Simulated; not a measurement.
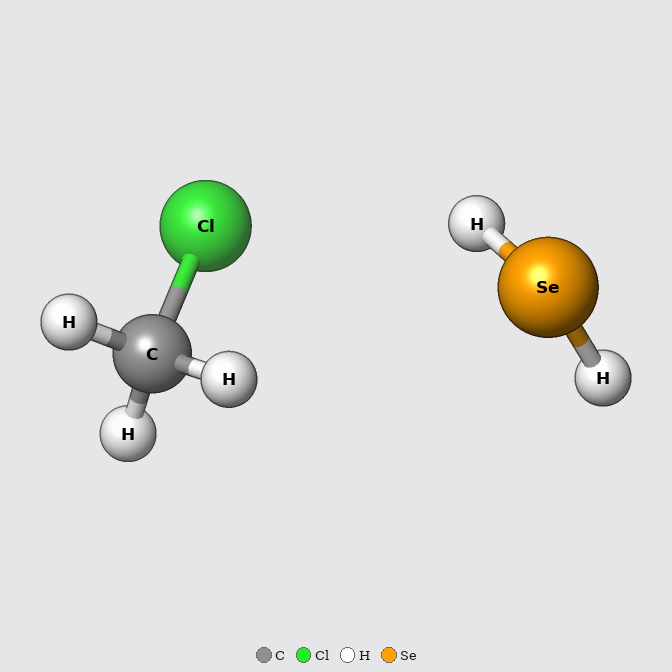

Geometry: a pair of rigid molecules at a changed separation. Method: RKS PBE0-D4/def2-TZVPPD.

### What is the HOMO energy (Kohn–Sham orbital)?

−7.14 eV.

### Estimate the LUMO energy (Kohn–Sham orbital).

−0.19 eV.

### What is the dispersion correction?

−8.5 kJ/mol.

The PBE0-D4/def2-TZVPPD run behind this (8 atoms in its input) took 3 s on 4 threads of Arm Neoverse V1. The host was shared, and the program was a development build.
